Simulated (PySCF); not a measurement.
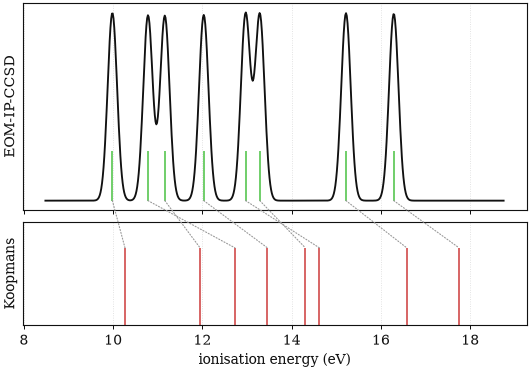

Valence photoelectron lines of C₂H₂ClN₃ (3-chloro-1,2,4-triazole), SMILES Clc1ncn[nH]1: vertical EOM-IP-CCSD/aug-cc-pVDZ (frozen core, PySCF 2.14.0, at a PBE0-D3(BJ)/def2-SVP geometry (no frequency check); 8 lines, one for each of the 8 highest orbitals, so a line of a deeper orbital can be missing among them) above, Hartree-Fock orbital energies with the sign turned below, non-relativistic; dotted lines join each line to its leading orbital. Stick heights are one-hole weights (summed over degenerate lines), not cross-sections; Gaussian width 0.25 eV.

> Do correlation and relaxation change the order of the lines?

Yes: in order of rising energy the holes are HOMO, HOMO−2, HOMO−1, HOMO−3, HOMO−5, HOMO−4, HOMO−6, HOMO−7.

> List the lines.

| hole | EOM-IP-CCSD (eV) | Koopmans (eV) | one-hole weight |
| --- | --- | --- | --- |
| HOMO | 9.98 | 10.26 | 0.95 |
| HOMO-2 | 10.78 | 12.73 | 0.94 |
| HOMO-1 | 11.16 | 11.95 | 0.94 |
| HOMO-3 | 12.03 | 13.45 | 0.94 |
| HOMO-5 | 12.97 | 14.62 | 0.95 |
| HOMO-4 | 13.29 | 14.30 | 0.94 |
| HOMO-6 | 15.22 | 16.58 | 0.95 |
| HOMO-7 | 16.29 | 17.75 | 0.95 |

Caveats: small basis, so the lines can lie some tenths of an eV too low.

The PySCF run behind this (8 atoms in its input) took 7.2 min on one thread of Arm Neoverse V1, with a peak memory of 2.9 GiB. The host was shared with other jobs, which can slow a run.
